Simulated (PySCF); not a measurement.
Geometry relaxation, with input and output: C3H2N2 (charge +1)

The run: geometry relaxation of C3H2N2, charge +1, multiplicity 2. Method and program: PBE0-D3(BJ)/def2-SVP geometry optimisation, gas phase (PySCF 2.14.0).

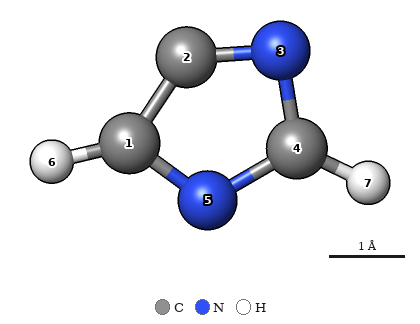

**Figure 1.** The input geometry (ball-and-stick view, seen on its broad side; atoms are numbered from 1 in the order of the input).

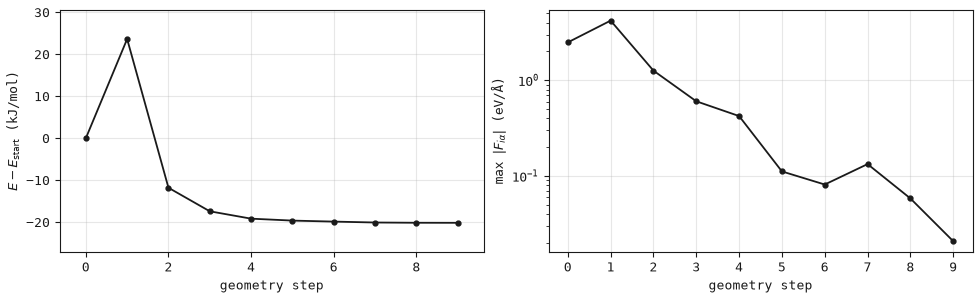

**Figure 2.** Progress of the relaxation, step by step (steps are counted from 0).

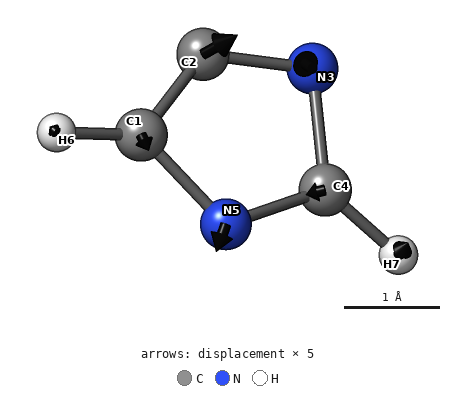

**Figure 3.** The starting structure with the displacements as black arrows, magnified 5 times (ball-and-stick view, seen at a tilt). The two geometries are laid on each other by the best rigid fit. After 9 geometry steps the energy has fallen by 20.1 kJ/mol. Largest force component: 2.5 eV/Å at the start, 0.021 eV/Å at the end. The largest move after the best rigid fit is that of C2, 0.091 Å. By element the largest moves are C 0.091 Å, N 0.085 Å, H 0.049 Å. Distances before and after: C1–C2 1.388 → 1.450 Å, N3–C4 1.344 → 1.396 Å, C2–N3 1.268 → 1.223 Å, C1–H6 1.076 → 1.093 Å. Among the angles that change: N3–C4–N5 110.4° → 114.3°, C1–N5–C4 113.7° → 110.0°, C2–C1–H6 136.9° → 133.4°. (Atoms are counted from 1 in the order of the input.)

The input and output of the run follow.

## The input
```
{"job": {"xc": "PBE0", "basis": "def2-SVP", "d3": "d3bj", "grid": 1, "kind": "geom"}, "charge": 1, "multiplicity": 2}
C     -0.862746    -1.029350     0.076527
C     -0.648510     0.302908    -0.249052
N      0.413807     0.975460    -0.087453
C      1.184038    -0.088829     0.194068
N      0.404276    -1.230020     0.320100
H     -1.700838    -1.702628     0.121405
H      2.265314    -0.088235     0.254976
```

The first line tells a small driver script what to run in PySCF; the rest is the geometry in Å.

Command:
```bash
OMP_NUM_THREADS=1 python <driver script> task.json out
```

## Output
```
step   0  E = -224.07998462  max force = 0.048301
step   1  E = -224.07097368  max force = 0.081524
step   2  E = -224.08447200  max force = 0.024502
step   3  E = -224.08660769  max force = 0.011730
step   4  E = -224.08727615  max force = 0.008224
step   5  E = -224.08745122  max force = 0.002175
step   6  E = -224.08754250  max force = 0.001587
step   7  E = -224.08762489  max force = 0.002592
step   8  E = -224.08764808  max force = 0.001136
step   9  E = -224.08765268  max force = 0.000407
optimisation converged
```

## Trajectory as extended XYZ (Å, eV, eV/Å), 10 frames, from step=0 to step=9
```
7
Properties=species:S:1:pos:R:3:forces:R:3 step=0 energy=-6097.52696
C    -0.8628   -1.0293    0.0765    0.6288  -1.3889   0.5345
C    -0.6485    0.3029   -0.2490    2.0883   2.4838   0.1016
N     0.4138    0.9755   -0.0874   -1.3837   0.7765  -0.7616
C     1.1840   -0.0888    0.1941   -0.7884   0.3201  -0.0391
N     0.4043   -1.2300    0.3201   -0.4673  -1.7495   0.0963
H    -1.7008   -1.7026    0.1214   -0.5049  -0.3838  -0.0228
H     2.2653   -0.0882    0.2550    0.4273  -0.0582   0.0912
7
Properties=species:S:1:pos:R:3:forces:R:3 step=1 energy=-6097.28176
C    -0.7830   -1.0780    0.0900   -2.8990   1.1241  -0.5591
C    -0.5544    0.3803   -0.2590   -4.1921  -2.9913  -0.5765
N     0.3929    1.0799   -0.0977    2.3634   1.3370   0.3909
C     1.0946   -0.0940    0.1925    2.0819  -1.7872   1.2800
N     0.3963   -1.3639    0.3780    2.9876   1.9551  -0.1482
H    -1.6837   -1.6974    0.0946   -0.1805   0.2027  -0.1724
H     2.1961   -0.0905    0.2289   -0.1612   0.1595  -0.2146
7
Properties=species:S:1:pos:R:3:forces:R:3 step=2 energy=-6097.64907
C    -0.8242   -1.0762    0.0852   -0.1069   0.8863  -0.0213
C    -0.6058    0.3559   -0.2658   -0.4630  -0.8449   0.1766
N     0.3894    1.0512   -0.0909    0.4381  -0.8069  -0.0337
C     1.1566   -0.0930    0.2063   -0.6016  -0.5911   0.4643
N     0.4066   -1.3183    0.3662    0.8737   1.2599  -0.4543
H    -1.7193   -1.7044    0.0924   -0.0063   0.0455  -0.0717
H     2.2555   -0.0787    0.2340   -0.1340   0.0511  -0.0599
7
Properties=species:S:1:pos:R:3:forces:R:3 step=3 energy=-6097.70718
C    -0.8301   -1.0594    0.1026   -0.0147   0.1949  -0.2502
C    -0.6237    0.3422   -0.2583    0.1591   0.0532   0.1621
N     0.3939    1.0179   -0.1134   -0.0315  -0.2934   0.1972
C     1.1600   -0.0959    0.2376   -0.3874  -0.1562  -0.6032
N     0.4236   -1.2986    0.3078    0.2124   0.2387   0.4103
H    -1.7192   -1.6950    0.0998    0.0403  -0.0520  -0.0246
H     2.2543   -0.0748    0.2512    0.0218   0.0149   0.1083
7
Properties=species:S:1:pos:R:3:forces:R:3 step=4 energy=-6097.72537
C    -0.8282   -1.0539    0.0951   -0.1162  -0.0738   0.0011
C    -0.6319    0.3439   -0.2444    0.4229   0.2585   0.1295
N     0.3933    1.0097   -0.1070   -0.2521  -0.0622  -0.1738
C     1.1601   -0.1054    0.2066   -0.1338   0.0534   0.0531
N     0.4240   -1.2829    0.3437    0.0045  -0.1418  -0.0778
H    -1.7113   -1.6972    0.0828    0.0350  -0.0411   0.0328
H     2.2527   -0.0778    0.2506    0.0397   0.0071   0.0351
7
Properties=species:S:1:pos:R:3:forces:R:3 step=5 energy=-6097.73014
C    -0.8295   -1.0558    0.0925   -0.0157   0.0596  -0.0306
C    -0.6282    0.3481   -0.2363    0.0865   0.0062   0.0951
N     0.3959    1.0128   -0.1155   -0.1118  -0.0041  -0.0839
C     1.1576   -0.1050    0.2040    0.0379  -0.0667   0.0122
N     0.4243   -1.2881    0.3311   -0.0054   0.0132  -0.0207
H    -1.7120   -1.7002    0.0894    0.0139  -0.0152   0.0005
H     2.2507   -0.0754    0.2622   -0.0054   0.0070   0.0274
7
Properties=species:S:1:pos:R:3:forces:R:3 step=6 energy=-6097.73262
C    -0.8307   -1.0554    0.0888    0.0160   0.0496  -0.0295
C    -0.6300    0.3516   -0.2214   -0.0580  -0.0634   0.0593
N     0.3969    1.0114   -0.1269   -0.0113   0.0650  -0.0369
C     1.1584   -0.1068    0.1971    0.0816  -0.0732  -0.0211
N     0.4251   -1.2889    0.3195   -0.0104   0.0153   0.0232
H    -1.7111   -1.7025    0.0922   -0.0010   0.0002  -0.0144
H     2.2502   -0.0730    0.2780   -0.0168   0.0066   0.0193
7
Properties=species:S:1:pos:R:3:forces:R:3 step=7 energy=-6097.73486
C    -0.8317   -1.0549    0.0828    0.0401   0.0015  -0.0081
C    -0.6339    0.3560   -0.1951   -0.1333  -0.0712   0.0175
N     0.3977    1.0089   -0.1441    0.0858   0.0872   0.0005
C     1.1611   -0.1104    0.1842    0.0402  -0.0348  -0.0337
N     0.4263   -1.2895    0.3074   -0.0118   0.0000   0.0358
H    -1.7097   -1.7049    0.0910   -0.0124   0.0120  -0.0185
H     2.2490   -0.0689    0.3013   -0.0085   0.0054   0.0066
7
Properties=species:S:1:pos:R:3:forces:R:3 step=8 energy=-6097.73549
C    -0.8313   -1.0550    0.0805    0.0243  -0.0289   0.0044
C    -0.6361    0.3577   -0.1821   -0.0584  -0.0183   0.0040
N     0.3984    1.0083   -0.1513    0.0511   0.0245   0.0065
C     1.1622   -0.1125    0.1777    0.0099   0.0038  -0.0189
N     0.4271   -1.2905    0.3049   -0.0177   0.0060   0.0123
H    -1.7094   -1.7049    0.0871   -0.0089   0.0100  -0.0100
H     2.2479   -0.0668    0.3105   -0.0004   0.0029   0.0018
7
Properties=species:S:1:pos:R:3:forces:R:3 step=9 energy=-6097.73562
C    -0.8311   -1.0558    0.0799    0.0159  -0.0168   0.0049
C    -0.6368    0.3581   -0.1769   -0.0175   0.0063  -0.0004
N     0.3990    1.0081   -0.1530    0.0207  -0.0097   0.0040
C     1.1628   -0.1131    0.1753   -0.0047   0.0209  -0.0043
N     0.4272   -1.2907    0.3049   -0.0114  -0.0025  -0.0024
H    -1.7101   -1.7045    0.0840   -0.0031   0.0038  -0.0023
H     2.2478   -0.0657    0.3132    0.0000  -0.0020   0.0005
```

## Results in brief

| quantity | value |
| --- | --- |
| outcome | converged |
| total energy | −224.087653 hartree |
| ⟨S²⟩ | 0.775 |
| point group | Cs |
| hardware | 1 CPU thread, shared host |
| wall time | 25 s |
| peak memory | 0.36 GiB |

Hardware: one thread of AMD EPYC 7R43. The machine was shared with other jobs.
